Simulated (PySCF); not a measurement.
**C₅H₁₃NOSi₂ (SMILES [SiH3]C[C@H]1C=CO[SiH2]NC1): density, localisation and related maps**

The calculation's input:

```
{"job": {"kind": "nmr", "xc": "PBE0", "basis": "pcSseg-1"}, "charge": 0, "multiplicity": 1}
Si    -2.810410     0.191433     1.219724
C     -1.743341     0.681531    -0.276691
C     -0.283030     0.250671    -0.149006
C     -0.167510    -1.244088    -0.067882
C      0.880183    -1.869830     0.445959
O      1.985115    -1.259604     0.920303
Si     2.771269     0.006988     0.254019
N      1.957246     0.516616    -1.169110
C      0.545107     0.808456    -1.311210
H     -4.138170     0.786150     1.039883
H     -2.946684    -1.261892     1.318773
H     -2.199771     0.715267     2.442364
H     -2.159699     0.256302    -1.192907
H     -1.780090     1.766776    -0.399376
H      0.134040     0.678043     0.771672
H     -0.994895    -1.827086    -0.439004
H      0.922893    -2.949128     0.536282
H      2.883688     0.957224     1.365227
H      4.063054    -0.468881    -0.233097
H      2.500389     1.016535    -1.855347
H      0.383192     1.896076    -1.367667
H      0.187013     0.371825    -2.254542
```

Run with:

```sh
OMP_NUM_THREADS=1 python probes_run.py task.json out
```

Geometry: GFN2-xTB.

The calculation used PySCF, PBE0/pcSseg-1, SCF density, gas phase, non-relativistic.

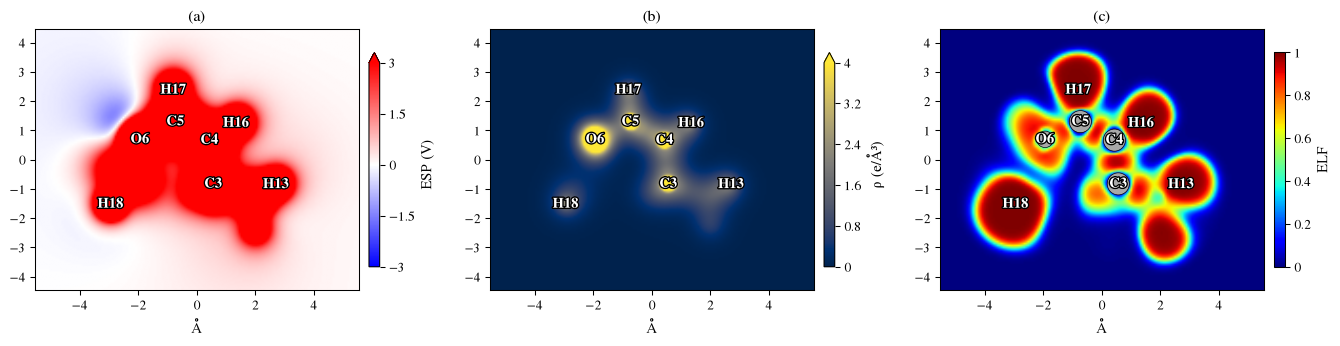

Figure 1. (a) electrostatic potential; (b) total electron density; (c) electron localisation function on the plane of atoms C3, C4 and H16. Grey discs cover the atomic cores in the ELF map.

What do the fields say about this system?

Answer. The section cuts through C, O and H sites.
C–C (1.32 Å): ρ is about 2.3 e/Å³ halfway; the ELF peaks at about 0.95 between the atoms (a multiple bond).
C–O (1.35 Å): ρ at the midpoint is about 2.3 e/Å³, with its minimum of 1.9 e/Å³ about 0.5 Å from C; the ELF peaks at about 0.90 between the atoms: a shared but strongly polarised pair.
The ELF also peaks beside O6, away from the bonds: lone-pair regions.
In this plane, outside the dense part of the molecule, the potential is most negative (−1.4 V) near O6.

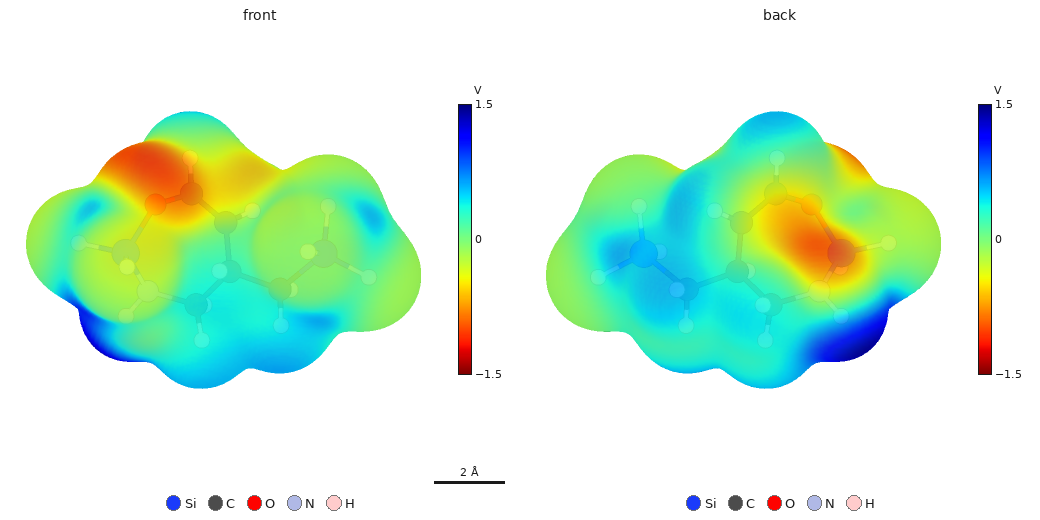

Figure 2. The molecular electrostatic potential painted on the density surface at 0.001 e/bohr³, seen from the front and from behind; red is negative and blue positive.

Which sites attract a positive test charge, and which a negative one?

Answer. A positive charge is drawn to the negative regions and a negative charge to the positive ones. The most negative region (about −1.1 V) lies over O6, the most positive (about +1.4 V) over H20. O6 is a likely acceptor of a hydrogen bond.

How polar is the molecule by this calculation?

Answer. Its dipole moment is 2.17 D.

Run time: the PBE0/pcSseg-1 NMR shielding run behind this (22 atoms in its input) took 2 min on one thread of Arm Neoverse N1, with a peak memory of 1.1 GiB. The host was shared with other jobs.
